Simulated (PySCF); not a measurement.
```xyz
17

C     2.1962    0.0713    0.4869
C     1.1176    0.5762   -0.3535
C    -0.2004   -0.1552   -0.2537
C    -1.3986    0.5940   -0.9477
P    -2.7053   -0.4478    0.1456
C    -1.1240   -0.3834    1.0423
H     1.8561   -1.2025    0.3000
H     2.2540    0.4585    1.7570
H     3.4378    0.4348   -0.1809
H     1.3902    0.2067   -1.6255
H     0.9394    1.7181   -0.2665
H    -0.1291   -1.1673   -0.7181
H    -1.5784    0.3741   -1.9581
H    -1.5452    1.6525   -0.9013
H    -2.1182   -1.6879   -0.4371
H    -1.2136    0.3534    1.8110
H    -0.7550   -1.2493    1.5600
```

Geometry: GFN2-xTB, normal-mode sample at 1000 K; at this geometry the atoms fall into two loosely joined parts.

All numbers below come from PySCF, B3LYP/def2-SVPD, SCF density, gas phase.

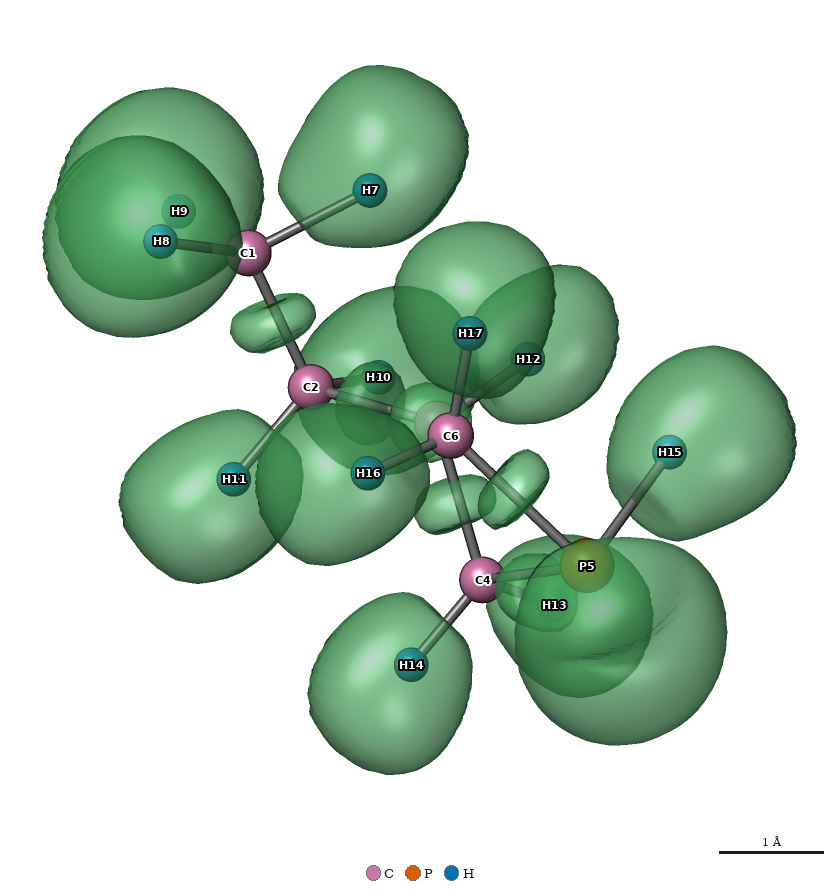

C5H11P. Isosurface of the ELF at 0.85 (green), seen at an oblique angle. Only the valence region is drawn (cores and ρ < 0.01 e/Å³ removed).

**Where are the electrons localised?**

At this value the surface marks out four regions between bonded C–C atoms (shared pairs), two regions between bonded C–P atoms (shared pairs), eleven regions around hydrogen nuclei and one lobe on P, pointing away from the bonds (lone pairs).

Values along the shortest contacts:
C–C (1.46 Å): the ELF peaks at about 0.95 between the atoms (a covalent bond). C–P (1.82 Å): the ELF peaks at about 0.95 between the atoms, as expected for a covalent bond.

Time and hardware: the TDDFT B3LYP/def2-SVPD run behind this (17 atoms in its input) took 94 s (wall time) on one thread (processor not recorded).
